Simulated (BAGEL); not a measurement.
# One shape, several levels: BH2F (SMILES [H]B([H])F)

Aim: a comparison of 5 runs (HF/STO-3G, HF/6-31G*, CASPT2(12,10)/6-31G*, NEVPT2(12,10)/6-31G*, FCI/STO-3G) of BH2F. 

Program for the calculation: BAGEL 1.2.2.

4 further runs of the same task are left out: 4 set aside as unsound or not needed.

## Step 1: The molecule

BH2F has 4 atoms, charge 0, and is taken as a singlet. As SMILES, `[H]B([H])F`. The B1–H2 distance was set to 2.577 Å, away from the relaxed value. At this shape a bond of the SMILES string is far longer than usual.

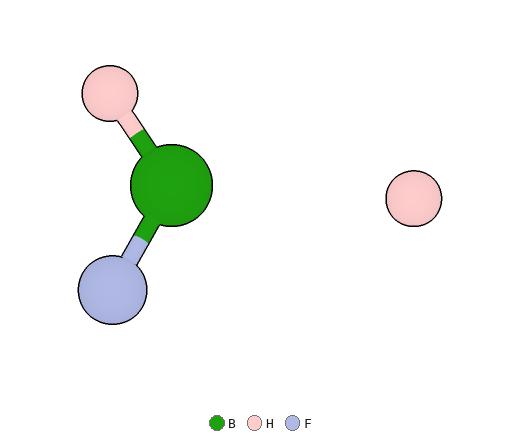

The structure, seen from a chosen angle (boron green, hydrogen pink, fluorine light blue).

## Step 2: The energy at HF/STO-3G (density fitting with qzvpp-jkfit) (run 1)

The input, input.json:

```json
{ "bagel" : [

{
  "title" : "molecule",
  "basis" : "sto-3g",
  "df_basis" : "qzvpp-jkfit",
  "angstrom" : true,
  "geometry" : [
    { "atom" : "B", "xyz" : [   -1.372164,    0.149007,   -0.017436 ] },
    { "atom" : "H", "xyz" : [    1.198420,   -0.033970,    0.015630 ] },
    { "atom" : "H", "xyz" : [   -1.980424,    1.149987,   -0.037486 ] },
    { "atom" : "F", "xyz" : [   -2.052294,   -0.965593,   -0.014806 ] }
  ]
},
{ "title" : "hf" },
{ "title" : "print", "file" : "orbitals.molden", "orbitals" : true }

]}
```

Started as:

```sh
BAGEL_NUM_THREADS=1 BAGEL input.json > input.out
```

Log:

```text
* using 1 threads per process

  ===============================================================
  ===============================================================

  *** Geometry ***

  { "atom" : "B", "xyz" : [     -2.593014,      0.281582,     -0.032949 ] },
  { "atom" : "H", "xyz" : [      2.264686,     -0.064194,      0.029536 ] },
  { "atom" : "H", "xyz" : [     -3.742459,      2.173160,     -0.070838 ] },
  { "atom" : "F", "xyz" : [     -3.878274,     -1.824706,     -0.027979 ] },

  Number of auxiliary basis functions:      188

  Since a DF basis is specified, we compute 2- and 3-index integrals:
    o Being stored without compression. Storage requirement is 0.000 GB

  Number of basis functions:       12
  Number of electrons      :       16

    * METHOD: MOLECULE                             0.03

  *** RHF ***

  === Nuclear Repulsion ===
    25.3366684432

      * DIIS with orbital gradients will be used.

  === RHF iteration (sto-3g) ===
      0       -123.12025254          0.04880540           0.00
      1       -123.20488795          0.03853443           0.00
      2       -123.29534892          0.00444168           0.00
      3       -123.29655160          0.00120927           0.00
      4       -123.29662358          0.00033282           0.00
      5       -123.29663080          0.00005742           0.00
      6       -123.29663105          0.00001181           0.00
      7       -123.29663105          0.00000160           0.00
      8       -123.29663105          0.00000035           0.00
      9       -123.29663105          0.00000011           0.00
     10       -123.29663105          0.00000004           0.00
     11       -123.29663105          0.00000001           0.00
     12       -123.29663105          0.00000001           0.00
    * SCF iteration converged.

    * Permanent dipole moment:
           (    0.626332,    -0.074948,     0.007608) a.u.

    * METHOD: HF                                   0.04

    * METHOD: PRINT                                0.00

  ===============================================================
```

It took 0.2 s on 1 thread of Arm Neoverse V1, shared host.

## Step 3: A single-point energy at HF/6-31G(d) (density fitting with qzvpp-jkfit, spherical functions) (run 2)

The input, job.json:

```json
{ "bagel": [

{
  "title": "molecule",
  "basis": "6-31gs.json",
  "df_basis": "qzvpp-jkfit",
  "angstrom": true,
  "geometry": [
    { "atom": "B", "xyz": [      -1.372164,       0.149007,      -0.017436 ] },
    { "atom": "H", "xyz": [       1.198420,      -0.033970,       0.015630 ] },
    { "atom": "H", "xyz": [      -1.980424,       1.149987,      -0.037486 ] },
    { "atom": "F", "xyz": [      -2.052294,      -0.965593,      -0.014806 ] }
  ]
},

{
  "title": "hf"
},

{
  "title": "print",
  "file": "orbitals.molden",
  "orbitals": true
}

]}
```

The basis set 6-31G* is read from a file made from the Basis Set Exchange's data (not shown).

Started as:

```sh
BAGEL_NUM_THREADS=1 BAGEL job.json > job.out
```

Log:

```text
* using 1 threads per process

  ===============================================================
  ===============================================================

  *** Geometry ***

  { "atom" : "B", "xyz" : [     -2.593014,      0.281582,     -0.032949 ] },
  { "atom" : "H", "xyz" : [      2.264686,     -0.064194,      0.029536 ] },
  { "atom" : "H", "xyz" : [     -3.742459,      2.173160,     -0.070838 ] },
  { "atom" : "F", "xyz" : [     -3.878274,     -1.824706,     -0.027979 ] },

  Number of auxiliary basis functions:      188

  Since a DF basis is specified, we compute 2- and 3-index integrals:
    o Being stored without compression. Storage requirement is 0.002 GB

  Number of basis functions:       32
  Number of electrons      :       16

    * METHOD: MOLECULE                             0.03

  *** RHF ***

  === Nuclear Repulsion ===
    25.3366684432

      * DIIS with orbital gradients will be used.

  === RHF iteration (6-31gs.json) ===
      0       -125.01721204          0.03774696           0.00
      1       -125.08926198          0.02483416           0.00
      2       -125.12752943          0.00290351           0.00
      3       -125.12866753          0.00057596           0.00
      4       -125.12871870          0.00018458           0.00
      5       -125.12872399          0.00003762           0.00
      6       -125.12872426          0.00000750           0.00
      7       -125.12872427          0.00000179           0.00
      8       -125.12872427          0.00000056           0.00
      9       -125.12872427          0.00000011           0.00
     10       -125.12872427          0.00000002           0.00
     11       -125.12872427          0.00000000           0.00
    * SCF iteration converged.

    * Permanent dipole moment:
           (    0.927743,    -0.364377,     0.014354) a.u.

    * METHOD: HF                                   0.06

    * METHOD: PRINT                                0.00

  ===============================================================
```

Wall time 0.22 s (1 thread of Arm Neoverse V1, shared host).

Runs 3 to 4 aren't shown in full; the table further down has their settings and results.

## Step 4: A single-point energy at FCI/STO-3G (density fitting with qzvpp-jkfit) (run 5)

The input, job.json:

```json
{ "bagel": [

{
  "title": "molecule",
  "basis": "sto-3g",
  "df_basis": "qzvpp-jkfit",
  "angstrom": true,
  "geometry": [
    { "atom": "B", "xyz": [   -1.372164,    0.149007,   -0.017436 ] },
    { "atom": "H", "xyz": [    1.198420,   -0.033970,    0.015630 ] },
    { "atom": "H", "xyz": [   -1.980424,    1.149987,   -0.037486 ] },
    { "atom": "F", "xyz": [   -2.052294,   -0.965593,   -0.014806 ] }
  ]
},
{
  "title": "hf"
},
{
  "title": "fci",
  "nstate": 1,
  "ncore": 2
}

]}
```

Started as:

```sh
BAGEL_NUM_THREADS=1 BAGEL job.json > job.out
```

Log:

```text
* using 1 threads per process

  ===============================================================
  ===============================================================

  *** Geometry ***

  { "atom" : "B", "xyz" : [     -2.593014,      0.281582,     -0.032949 ] },
  { "atom" : "H", "xyz" : [      2.264686,     -0.064194,      0.029536 ] },
  { "atom" : "H", "xyz" : [     -3.742459,      2.173160,     -0.070838 ] },
  { "atom" : "F", "xyz" : [     -3.878274,     -1.824706,     -0.027979 ] },

  Number of auxiliary basis functions:      188

  Since a DF basis is specified, we compute 2- and 3-index integrals:
    o Being stored without compression. Storage requirement is 0.000 GB

  Number of basis functions:       12
  Number of electrons      :       16

    * METHOD: MOLECULE                             0.03

  *** RHF ***

  === Nuclear Repulsion ===
    25.3366684432

      * DIIS with orbital gradients will be used.

  === RHF iteration (sto-3g) ===
      0       -123.12025254          0.04880540           0.00
      1       -123.20488795          0.03853443           0.00
      2       -123.29534892          0.00444168           0.00
      3       -123.29655160          0.00120927           0.00
      4       -123.29662358          0.00033282           0.00
      5       -123.29663080          0.00005742           0.00
[... 5 lines of this table left out ...]
     11       -123.29663105          0.00000001           0.00
     12       -123.29663105          0.00000001           0.00
    * SCF iteration converged.

    * Permanent dipole moment:
           (    0.626332,    -0.074948,     0.007608) a.u.

    * METHOD: HF                                   0.04

  ---------------------------
        FCI calculation
  ---------------------------

  Performs exactly the same way as Knowles & Handy 1984 CPL

  o alpha-beta strings
      length:           420
  o size of the space
      determinant space:  44100
      spin-adapted space: 13860

  o single displacement lists (alpha)
      length:          6300
  o single displacement lists (beta)
      length:          6300

     guess   0:   closed 111111....           open ..........

  === FCI iteration ===

      0  0      -123.29663105     2.06e-03      0.04
      1  0      -123.46422708     1.20e-03      0.04
      2  0      -123.49117013     6.65e-04      0.04
      3  0      -123.49902033     2.99e-04      0.04
      4  0      -123.50019602     1.58e-04      0.04
      5  0      -123.50059771     8.26e-05      0.04
[... 12 lines of this table left out ...]
     18  0      -123.50071527     6.80e-09      0.04
     19  0      -123.50071527     4.12e-09      0.04
    ** throwing out 1 trial vectors **
     20  0      -123.50071527     2.15e-09      0.04
    ** throwing out 1 trial vectors **
     21  0      -123.50071527     8.73e-10      0.04
    ** throwing out 1 trial vectors **
     22  0      -123.50071527     3.75e-10      0.04
    ** throwing out 1 trial vectors **
     23  0      -123.50071527     1.46e-10      0.04
    ** throwing out 1 trial vectors **
     24  0 *    -123.50071527     6.12e-11      0.04

     * ci vector, state   0, <S^2> = -0.0000
       222222....     0.8298433921
       22222.2...    -0.4918201634
       22222ba...    -0.0681180691
       22222ab...    -0.0681180691
       222.22.2..    -0.0627274443
       222a22.b..     0.0517882995
       222b22.a..     0.0517882995

    * METHOD: FCI                                  1.07

  ===============================================================
```

Wall time 1.3 s (1 thread of Arm Neoverse V1, shared host).

## Step 5: All runs side by side

| run | level | iteration cap | active rule | energy (Eh) | wall time |
| --- | --- | --- | --- | --- | --- |
| 1 | HF/STO-3G (density fitting with qzvpp-jkfit) | – | – | -123.296631 | 0.2 s |
| 2 | HF/6-31G* (density fitting with qzvpp-jkfit, spherical functions) | – | – | -125.128724 | 0.22 s |
| 3 | CASPT2(12,10)/6-31G* (density fitting with qzvpp-jkfit, spherical functions) | 200 | valence | -125.422057 | 62 s |
| 4 | NEVPT2(12,10)/6-31G* (density fitting with qzvpp-jkfit, spherical functions) | 200 | valence | -125.406050 | 3 min |
| 5 | FCI/STO-3G (density fitting with qzvpp-jkfit) | – | – | -123.500715 | 1.3 s |

## Step 6: Results

```
           quantity          value
run 5: total energy  -123.50072 Eh
```

Against full CI in this basis: HF +204.1 mEh. In runs 1, 5 the basis is minimal, so the values are rough. All runs together took 4 min, the longest 3 min.
